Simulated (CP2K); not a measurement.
# C4H3FO (SMILES CC#CC(=O)F): a chain of runs

We compute a geometry optimisation (GFN1-xTB), then a short trajectory (GFN1-xTB) of C4H3FO. 

The calculation is run with CP2K 2026.2.

3 further runs of the same task are left out: 2 that didn't finish, 1 set aside as unsound or not needed.

## Step 1: The structure to begin with

C4H3FO has 9 atoms, charge 0, and is taken as a singlet. As SMILES, `CC#CC(=O)F`. The shape is that of a GFN2-xTB optimisation. The run starts from this shape.

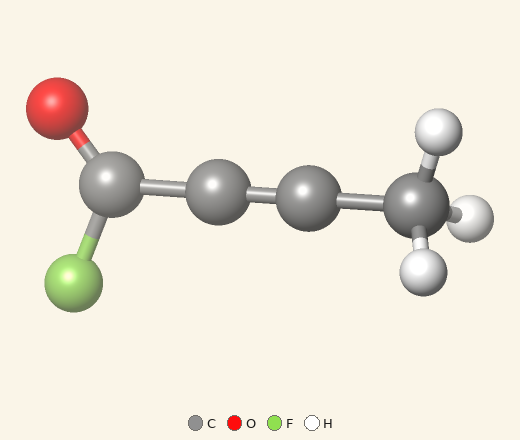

The structure, seen from a chosen angle (carbon grey, oxygen red, fluorine green, hydrogen white).

## Step 2: A geometry optimisation at GFN1-xTB (run 1)

The input, gas.inp:

```
&FORCE_EVAL
 METHOD QS
 &DFT
  &QS
   METHOD XTB
   EPS_DEFAULT 1.0E-10
   &XTB
    GFN_TYPE TBLITE
    &TBLITE
     METHOD GFN1
    &END TBLITE
    CHECK_ATOMIC_CHARGES F
   &END XTB
  &END QS
  &POISSON
   PERIODIC NONE
   POISSON_SOLVER ANALYTIC
  &END POISSON
  &SCF
   SCF_GUESS ATOMIC
   EPS_SCF 1.0E-06
   MAX_SCF 150
   ADDED_MOS 4
   &DIAGONALIZATION
    ALGORITHM STANDARD
   &END DIAGONALIZATION
   &MIXING
    METHOD DIRECT_P_MIXING
    ALPHA 0.4
   &END MIXING
  &END SCF
  &PRINT
   &MOMENTS
    PERIODIC F
    REFERENCE COM
    MAX_MOMENT 1
   &END MOMENTS
   &MULLIKEN OFF
   &END MULLIKEN
   &HIRSHFELD OFF
   &END HIRSHFELD
  &END PRINT
 &END DFT
 &SUBSYS
  &CELL
   ABC 11.8 14.7 14.4
   PERIODIC NONE
  &END CELL
  &COORD
   SCALED T
   C    0.49644703   0.38556871   0.58346493
   C    0.50114788   0.46149320   0.52096632
   C    0.50533941   0.52522721   0.46844201
   C    0.51030890   0.60015646   0.40636007
   O    0.57572331   0.61565850   0.34623368
   F    0.42368602   0.65986190   0.42349618
   H    0.57631398   0.34848163   0.58205660
   H    0.42807839   0.34013810   0.56260451
   H    0.48002246   0.40960000   0.65376632
  &END COORD
 &END SUBSYS
&END FORCE_EVAL

&MOTION
 &GEO_OPT
  OPTIMIZER LBFGS
  MAX_ITER 100
  MAX_FORCE 4.5E-04
  RMS_FORCE 3.0E-04
 &END GEO_OPT
 &PRINT
  &TRAJECTORY
   &EACH
    GEO_OPT 1
   &END EACH
  &END TRAJECTORY
  &FORCES ON
   &EACH
    GEO_OPT 1
   &END EACH
  &END FORCES
  &RESTART OFF
  &END RESTART
  &RESTART_HISTORY OFF
  &END RESTART_HISTORY
 &END PRINT
&END MOTION

&GLOBAL
 PROJECT gas
 RUN_TYPE GEO_OPT
 PRINT_LEVEL LOW
&END GLOBAL
```

Started as:

```console
OMP_NUM_THREADS=1 cp2k.psmp -i gas.inp -o gas.out
```

What it wrote:

```text
CP2K| version string:                                       CP2K version 2026.2
[...]
 GLOBAL| Method name                                                        CP2K
[...]
 GLOBAL| Run type                                                        GEO_OPT
[...]
                             - Atoms:                                          9
[...]
                             - Spherical basis functions:                     30
[...]
 Number of electrons:                                                         32
[...]
  *** SCF run converged in    14 steps ***
[...]
 ENERGY| Total FORCE_EVAL ( QS ) energy [hartree]            -19.850880891019983
[...]
 OPT| Step number                                                              1
[...]
 OPT| Total energy [hartree]                                      -19.8511651926
[...]
 OPT| Step number                                                             10
[...]
 OPT| Total energy [hartree]                                      -19.8514005955
[...]
 OPT| Step number                                                             11
[...]
 OPT| Total energy [hartree]                                      -19.8514009529
[...]
 ***                    GEOMETRY OPTIMIZATION COMPLETED                      ***
[...]
  *** SCF run converged in     1 steps ***
[...]
  Fermi energy:                                                -0.35124367943444
[...]
 TB_DIPOLE| Moment [Debye]         -0.61413872      -3.70640209       3.35508901
 TB_DIPOLE| Derivative [a.u.]       0.00000000       0.00000000       0.00000000
 ENERGY| Total FORCE_EVAL ( QS ) energy [hartree]            -19.851400952927094
[...]
```

It took 1.8 s on 1 thread of Intel Xeon Platinum 8259CL at 2.50GHz (Skylake/Cascade Lake), shared host; peak memory 0.19 GiB.

Step by step:

```
step  energy from the first frame kept (eV)  largest force (eV/Å)
   1                                 0.0000                0.3995
   2                                -0.0037                0.2023
   3                                -0.0041                0.2681
   4                                -0.0046                0.1475
   5                                -0.0053                0.0867
   6                                -0.0057                0.1092
   7                                -0.0062                0.0926
   8                                -0.0063                0.0413
   9                                -0.0064                0.0317
  10                                -0.0064                0.0292
  11                                -0.0064                0.0098
  12                                -0.0064                0.0098
```

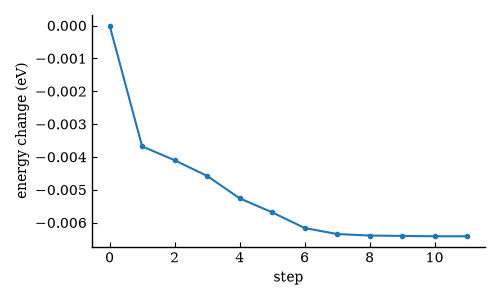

Energy along the run.

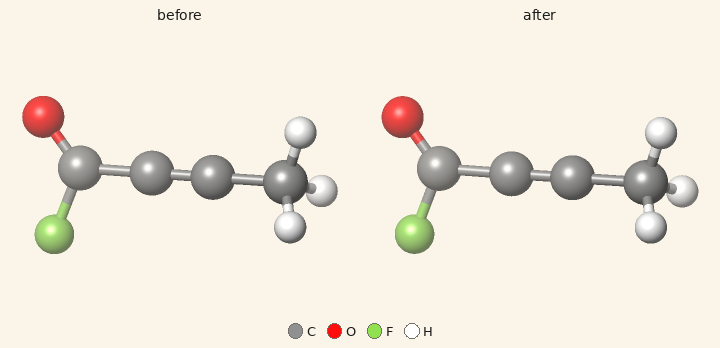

Before and after, at one scale.

After the run. Bond lengths: C1–C2 1.447 Å, C2–C3 1.207 Å, C3–C4 1.431 Å, C4–O5 1.179 Å, C4–F6 1.347 Å, C1–H7 1.091 Å, C1–H8 1.091 Å, C1–H9 1.091 Å. Some angles: C1–C2–C3 179.9°, C2–C3–C4 179.5°, C3–C4–O5 129.5°, C3–C4–F6 109.9°, O5–C4–F6 120.6°, C2–C1–H7 110.5°, C2–C1–H8 109.8°, C2–C1–H9 110.1°, H7–C1–H8 108.8°, H7–C1–H9 109.0°.

## Step 3: A short trajectory at GFN1-xTB (NVE dynamics) (run 2)

The input, molecule.xyz:

```xyz
9

C      5.857344     5.663592     8.405609
C      5.912558     6.790104     7.499014
C      5.956912     7.729828     6.743196
C      6.019660     8.838740     5.840894
O      6.792820     9.060644     4.978460
F      5.010121     9.693168     6.094028
H      6.799232     5.113315     8.389843
H      5.051687     4.989781     8.109136
H      5.665063     6.009759     9.422243
```

The input, cp2k_ase.py:

```python
import numpy as np
from ase.io import read
from ase.calculators.cp2k import CP2K
from ase import units
from ase.md.verlet import VelocityVerlet
from ase.md.velocitydistribution import MaxwellBoltzmannDistribution, Stationary, ZeroRotation

atoms = read("molecule.xyz")
atoms.set_cell([11.8, 14.7, 14.4])
atoms.center()
inp = """
&FORCE_EVAL
 METHOD QUICKSTEP
 &DFT
  CHARGE 0
  MULTIPLICITY 1
  &QS
   METHOD XTB
   EPS_DEFAULT 1.0E-10
   &XTB
    GFN_TYPE TBLITE
    &TBLITE
     METHOD GFN1
    &END TBLITE
    CHECK_ATOMIC_CHARGES F
   &END XTB
  &END QS
  &POISSON
   PERIODIC NONE
   POISSON_SOLVER ANALYTIC
  &END POISSON
  &SCF
   SCF_GUESS ATOMIC
   EPS_SCF 1.0E-06
   MAX_SCF 150
   ADDED_MOS 4
   &DIAGONALIZATION
    ALGORITHM STANDARD
   &END DIAGONALIZATION
   &MIXING
    METHOD DIRECT_P_MIXING
    ALPHA 0.4
   &END MIXING
  &END SCF
  &PRINT
   &MOMENTS
    PERIODIC F
    REFERENCE COM
    MAX_MOMENT 1
   &END MOMENTS
   &MULLIKEN OFF
   &END MULLIKEN
   &HIRSHFELD OFF
   &END HIRSHFELD
  &END PRINT
 &END DFT
 &SUBSYS
 &END SUBSYS
&END FORCE_EVAL
"""
calc = CP2K(command="cp2k.psmp -s", label="qs", inp=inp, basis_set=None, basis_set_file=None, potential_file=None, pseudo_potential=None, xc=None, cutoff=None, max_scf=None, charge=None, uks=False,
            force_eval_method=None, print_level="LOW", poisson_solver=None, stress_tensor=False)
atoms.calc = calc
MaxwellBoltzmannDistribution(atoms, temperature_K=300, rng=np.random.default_rng(1391))
Stationary(atoms)
ZeroRotation(atoms)
dyn = VelocityVerlet(atoms, timestep=0.5 * units.fs, trajectory="md.traj")
def report():
    print(f"{dyn.nsteps:4d} {atoms.get_potential_energy():16.6f} {atoms.get_kinetic_energy():10.6f} {atoms.get_temperature():8.1f}")
dyn.attach(report)
print("step   Epot/eV   Ekin/eV   T/K")
dyn.run(50)
```

Started as:

```console
OMP_NUM_THREADS=1 python cp2k_ase.py
```

What it wrote:

```text
cp2k_ase.py:64: DeprecationWarning: Use thermalize_momenta
  MaxwellBoltzmannDistribution(atoms, temperature_K=300, rng=np.random.default_rng(1391))
step   Epot/eV   Ekin/eV   T/K
   0      -540.184091   0.328292    282.2
   1      -540.178133   0.322444    277.2
   2      -540.161453   0.305995    263.0
   3      -540.137563   0.282391    242.7
   4      -540.110865   0.255958    220.0
   5      -540.085478   0.230754    198.4
   6      -540.064275   0.209622    180.2
   7      -540.048397   0.193708    166.5
   8      -540.037318   0.182518    156.9
   9      -540.029339   0.174400    149.9
  10      -540.022304   0.167243    143.8
  11      -540.014334   0.159208    136.9
  12      -540.004468   0.149362    128.4
  13      -539.993096   0.138100    118.7
  14      -539.982030   0.127210    109.3
  15      -539.974059   0.119417    102.6
  16      -539.971958   0.117416    100.9
  17      -539.977275   0.122700    105.5
  18      -539.989481   0.134740    115.8
  19      -540.005988   0.151010    129.8
  20      -540.023090   0.167891    144.3
  21      -540.037326   0.181999    156.4
  22      -540.046620   0.191285    164.4
  23      -540.050744   0.195501    168.1
  24      -540.051062   0.195965    168.5
  25      -540.049770   0.194808    167.5
  26      -540.048962   0.194079    166.8
  27      -540.049884   0.195002    167.6
  28      -540.052586   0.197636    169.9
  29      -540.056023   0.200961    172.7
  30      -540.058482   0.203304    174.8
  31      -540.058139   0.202868    174.4
  32      -540.053568   0.198256    170.4
  33      -540.044158   0.188873    162.4
  34      -540.030404   0.175223    150.6
  35      -540.014044   0.159040    136.7
  36      -539.997915   0.143124    123.0
  37      -539.985385   0.130781    112.4
  38      -539.979379   0.124866    107.3
  39      -539.981287   0.126723    108.9
  40      -539.990307   0.135563    116.5
  41      -540.003643   0.148657    127.8
  42      -540.017552   0.162355    139.6
  43      -540.028746   0.173441    149.1
  44      -540.035511   0.180229    154.9
  45      -540.038126   0.182969    157.3
  46      -540.038497   0.183511    157.7
  47      -540.039249   0.184410    158.5
  48      -540.042656   0.187887    161.5
  49      -540.049818   0.195023    167.6
  50      -540.060342   0.205440    176.6
```

qs.out:

```text
CP2K| version string:                                       CP2K version 2026.2
 CP2K| Input file name                                                    qs.inp

[... 116 lines left out ...]
 TB_DIPOLE| Dipole type                                             non-periodic
[... 73 lines left out ...]
  *** SCF run converged in     8 steps ***
[... 51 lines left out ...]
  Electronic entropic energy:                                  -0.00000000000000
[... 51 lines left out ...]
 TB_DIPOLE| Moment [a.u.]          -0.26057255      -1.45690897       1.32163288
[... 74 lines left out ...]
  Repulsive potential energy:                                   0.25813530179922
[... 51 lines left out ...]
  Total energy:                                               -19.84641428486713
[... 50 lines left out ...]
 TB_DIPOLE| Derivative [a.u.]       0.00000000       0.00000000       0.00000000
[... 1 line left out ...]
 ENERGY| Total FORCE_EVAL ( QS ) energy [hartree]            -19.846007112850582

 Extrapolation method: ASPC

 Number of electrons:                                                         32
 Number of occupied orbitals:                                                 16
 Number of molecular orbitals:                                                30

 Number of orbital functions:                                                 30
 Number of independent orbital functions:                                     30

 SCF WAVEFUNCTION OPTIMIZATION

  Step     Update method      Time    Convergence         Total energy    Change
  ------------------------------------------------------------------------------
     1 TBLite/Diag 0.40E+00    0.0     0.00849731       -19.8457136427 -1.98E+01
     2 TBLite/Diag 0.40E+00    0.0     0.00025373       -19.8457138678 -2.25E-07
     3 TBLite/Diag 0.40E+00    0.0     0.00014609       -19.8457138849 -1.71E-08
     4 TBLite/Diag 0.40E+00    0.0     0.00010552
```

Wall time 5.1 s (1 thread of Intel Xeon Platinum 8259CL at 2.50GHz (Skylake/Cascade Lake), shared host); peak memory 0.19 GiB.

The path in brief:

```
step  potential energy change (eV)  largest force (eV/Å)  temperature (K)
   0                        0.0000                0.0098              282
   3                        0.0465                1.7570              243
   6                        0.1198                2.8603              180
   9                        0.1548                3.0080              150
  12                        0.1796                2.6816              128
  15                        0.2100                3.2375              103
  18                        0.1946                2.9498              116
  21                        0.1468                2.9596              156
  24                        0.1330                2.2623              168
  27                        0.1342                1.7775              168
  30                        0.1256                1.7322              175
  33                        0.1399                2.0060              162
  36                        0.1862                2.5700              123
  39                        0.2028                2.4857              109
  42                        0.1665                2.2819              140
  45                        0.1460                2.4999              157
  48                        0.1414                2.6623              162
  50                        0.1237                2.3150              177
```

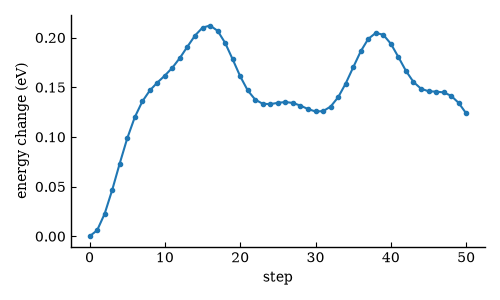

Energy along the run.

## Step 4: Results

| quantity | value |
| --- | --- |
| run 1, GFN1-xTB: total energy at the end | -19.85140 Eh |
| run 1, GFN1-xTB: dipole moment (from atomic charges alone) | 5.04 D |
| run 2, GFN1-xTB: potential energy of the last frame | -19.84685 Eh |

**Reading.** The dipole (run 1, GFN1-xTB) comes from point charges on the atoms alone, without atomic dipoles, so it is partial. The optimisation (run 1, GFN1-xTB) took 11 steps and changed the energy by -0.014 eV. The run spans only 25 fs, so it is not equilibrated: the temperature averages 151 K over its second half, against 282 K at the start, as kinetic energy flows into the vibrations of a start near a minimum.
